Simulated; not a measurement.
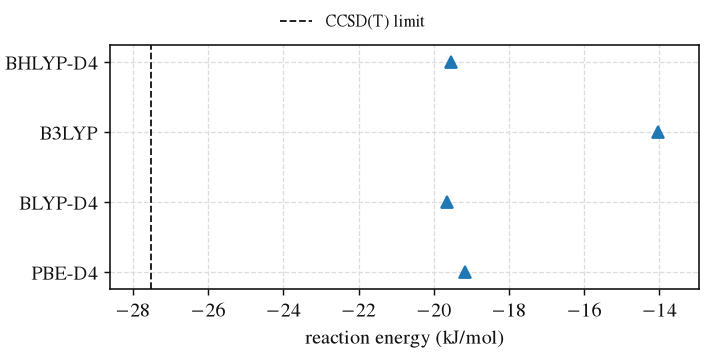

Electronic reaction energy of CH₄Cl₂Si ([SiH3]C(Cl)Cl) + HI (I) → CH₄ClISi ([SiH3]C(Cl)I) + HCl (Cl) (SMILES in brackets) at several levels (functionals in def2-TZVPP unless a basis is named), isolated molecules at PBE0-D4 triple-zeta geometries, minima by their frequencies, no zero-point or thermal terms. The line is frozen-core CCSD(T) at the basis limit (MP2 extrapolated from triple and quadruple zeta, plus CCSD(T) less MP2 in a smaller set). No dispersion term is added to B3LYP. Core potentials past Kr. The limit lies 4.6 kJ/mol from CCSD(T)/def2-TZVPP, so the line itself is uncertain by a part of that.

**What do zero-point energy and temperature add?**

Zero-point change 1.4 kJ/mol; at 298.15 K and 1 bar the CCSD(T) limit plus thermal terms gives an enthalpy of reaction of −25.4 and a free energy of −25.2 kJ/mol (harmonic PBE0-D4 modes, ideal gas).

**What range do the values span, the line included?**

From −27.5 kJ/mol (CCSD(T) limit) to −14.0 kJ/mol (B3LYP).

Caveats: outer-core shells are correlated without core-valence functions, which makes the correlated values less sure; spin-orbit coupling is left out, and with I it can shift these values.
